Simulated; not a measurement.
## Electronic structure of CdAgF3 in real space

Input file:

```
crystal:
  lattice:
    - [4.418349526, 0.0001549048, 0.0017774259]
    - [-0.1349890467, 4.4704444362, -0.0002152221]
    - [-0.2343890689, -0.3384016842, 4.4643073188]
  atoms:
    - { symbol: Cd, position: [0.9966456737, 0.9946855277, 0.9960614448] }
    - { symbol: Ag, position: [0.6741212304, 0.4511632541, 0.4436628016] }
    - { symbol: F, position: [0.4893011106, 0.0729744047, 0.0770048431] }
    - { symbol: F, position: [0.9397407091, 0.4932323811, 0.9344842036] }
    - { symbol: F, position: [0.9546184163, 0.9335172921, 0.4943595667] }
basis:
  ecutwfc: 420
kpoints:
  mp_grid: { grid: [6, 6, 6] }
  band_path:
    path:
      - [[0.0, 0.0, 0.0], [0.0, -0.5, 0.0]]
      - [[-0.5, 0.0, 0.0], [0.0, 0.0, 0.0], [0.0, 0.0, -0.5]]
      - [[0.5, 0.5, -0.5], [0.0, 0.0, 0.0], [0.5, 0.0, -0.5]]
      - [[0.0, 0.5, -0.5], [0.0, 0.0, 0.0], [0.5, -0.5, 0.0]]
    npoints: 14
hamiltonian:
  xc: pbe
scf:
  occupations: { method: gaussian, width: 0.02 }
  n_extra_bands: 12
output:
  forces: true
  stress: true
  eigenvalues: true
  populations: true
  dos: { projected: true, de: 0.02, nscf_kmesh: { grid: [9, 9, 9] } }
  bader: true
  write_density: true
  write_potential: true
  elf: true
  volumetric_format: npy
```

Launched as:

```sh
dft run input.yaml --threads 1 --pin off --max-ram 2560MiB --backend cpu --events-out ev --progress --plain --runs-dir out
```

Below, planes, directions and counts refer to the conventional cell (a = 4.42 Å, b = 4.47 Å, c = 4.48 Å, α = 94.24°, β = 92.97°, γ = 91.73°).

Space group P1; a structure generated by program, which may or may not match a known phase.

All numbers below come from DFT PBE, scalar-relativistic, plane waves, PAW.

Core electrons are frozen (PAW), and the valence fields are smoothed inside the atomic spheres.

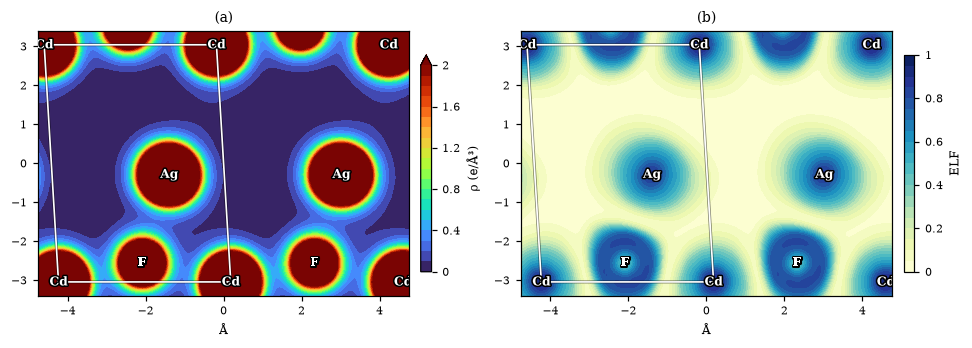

Figure 1. (a) valence charge density (pseudo); (b) electron localisation function on the (011̄) plane of the conventional cell.

Q: Read the bonding off the picture.

A: The section cuts through Cd, Ag and F sites. Cd–F (2.20 Å): ρ is about 0.43 e/Å³ halfway; the ELF peaks at about 0.80 in the valence shell of F, 0.6 Å from its nucleus, and drops to about 0.10 between the two atoms: no shared electron pair shows on this line. Ag–F (2.37 Å): ρ is about 0.3 e/Å³ halfway; the ELF is about 0.05 at the midpoint: no localised pair shows between them. Between the atoms the lowest density in this plane is 0.008 e/Å³. The features right at Cd and Ag lie inside the PAW spheres, where the map follows smoothed inner orbitals and isn't to be read closely.

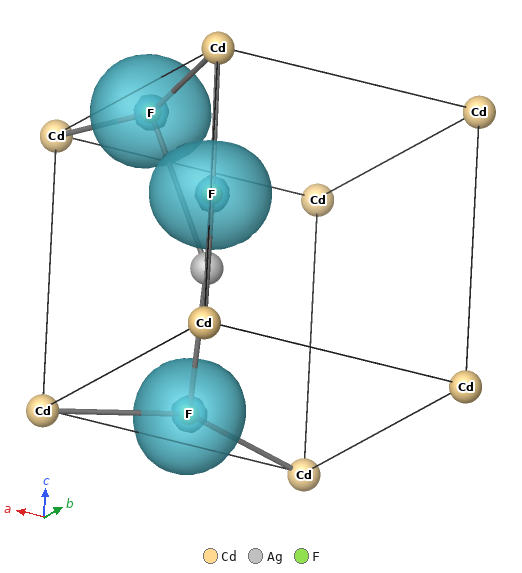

Figure 2. Isosurface of the electron localisation function at 0.65 (cyan), seen at an oblique angle. Core shells and regions of very low density are left out. Sticks mark near contacts.

Q: Identify the bonds, lone pairs and shells in this picture.

A: The surface consists of three regions wrapped around F (the valence shell of each), counted in one cell of 5 atoms. Any copies at cell faces, edges or corners count once.

Q: Metal or insulator at this level of theory?

A: It is gapped, with a Kohn–Sham gap of 1.3 eV on the k-point mesh, an upper bound to the gap of this method.

Q: What Bader charges does the calculation give?

A: Electrons move from Cd and Ag towards F. Bader charges: Cd +1.45, Ag +0.75 and F −0.73 e.

The PBE single point behind this (5 atoms in its input) took 5.9 min on one thread of Arm Neoverse N1, with a peak memory of 0.92 GiB. The host was shared, and the program was a development build.
